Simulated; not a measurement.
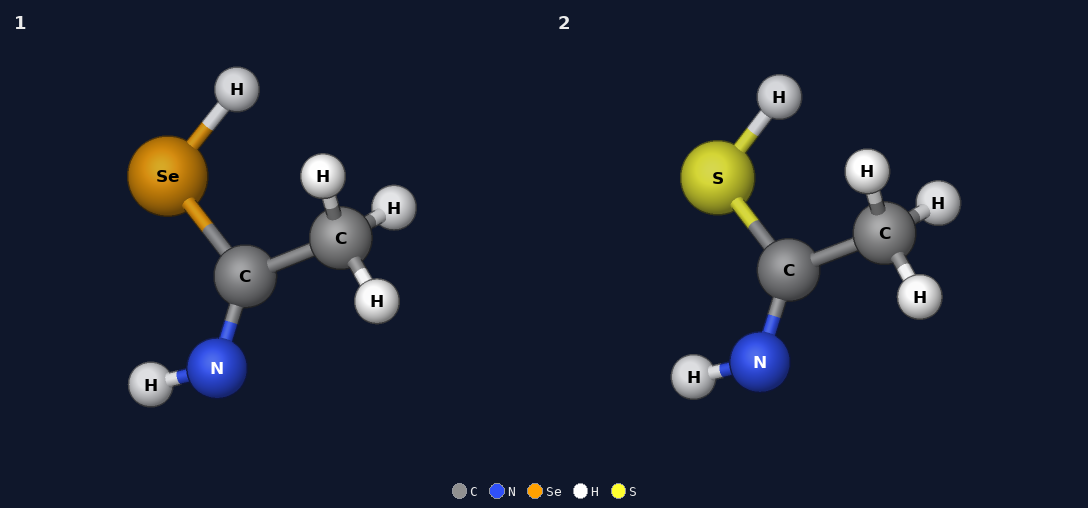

2 molecules with one skeleton, seen from the same side and at one scale. Charge 0, singlet. Computed geometries: PBE0-D4/def2-TZVP optimisations, one conformation each. Properties computed with an electronic-structure code.

One atom differs, called X below: Se in panel 1, S in panel 2. Their formulas are C2H5NSe (`[H]/N=C(/C)[SeH]`), C2H5NS (`[H]/N=C(/C)S`).

> In which is the dipole moment larger (PBE-D4/def2-TZVPP)?

In panel 2 (X = S).

> In which is the length of X–H larger (PBE0-D4/def2-TZVP)?

In panel 1 (X = Se).

Give the values. With PBE0-D4/def2-TZVP: length of X–C (Å), length of X–H (Å), angle C–X–H (°). With CAM-B3LYP-D4/def2-TZVPP: HOMO energy (Kohn–Sham orbital) (eV), HOMO–LUMO gap (eV). With PBE-D4/def2-TZVPP: dipole moment (D).

| quantity | 1 (Se) | 2 (S) | 2 − 1 |
| --- | --- | --- | --- |
| length of X–C (Å) | 1.939 | 1.781 | −0.158 |
| length of X–H (Å) | 1.467 | 1.342 | −0.125 |
| angle C–X–H (°) | 96.2 | 97.8 | +1.6 |
| HOMO energy (Kohn–Sham orbital) (eV) | −8.33 | −8.69 | −0.36 |
| HOMO–LUMO gap (eV) | 8.98 | 9.70 | +0.72 |
| dipole moment (D) | 1.58 | 1.96 | +0.38 |

Time and hardware: 6 timed runs behind this (inputs of 9 atoms) took 1.2 to 16 s of wall time each (median 2.1 s), on 2 to 4 threads of AMD EPYC 9R45 or Arm Neoverse V2. The hosts were shared with other jobs. The program was a development build.
